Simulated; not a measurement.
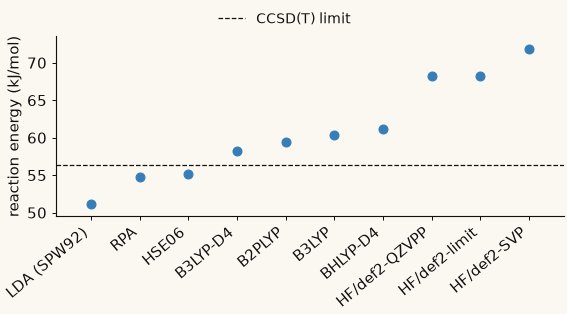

Electronic reaction energy of CH₅AlClN ([CH3][Al]([NH2])[Cl]) + H₂S (S) → CH₆AlNS ([CH3][Al]([NH2])[SH]) + HCl (Cl) (SMILES in brackets) at several levels (functionals in def2-TZVPP unless a basis is named), isolated molecules at PBE0-D4 triple-zeta geometries, minima by their frequencies, no zero-point or thermal terms. The line is frozen-core CCSD(T) at the basis limit (MP2 extrapolated from triple and quadruple zeta, plus CCSD(T) less MP2 in a smaller set). RPA and B2PLYP hold a correlation term that converges slowly with the basis, so part of the distance to the limit is basis error. No dispersion term is added to HSE06, B2PLYP and B3LYP. The distance of HF/def2-SVP to the limit includes basis error.

> What range do the values span, the line included?

From 51.2 kJ/mol (LDA (SPW92)) to 71.9 kJ/mol (HF/def2-SVP).

> Which level comes closest to the line (CCSD(T) limit), and which misses most?

Closest HSE06 (55.2 kJ/mol), against 56.4 kJ/mol; farthest HF/def2-SVP (71.9 kJ/mol).
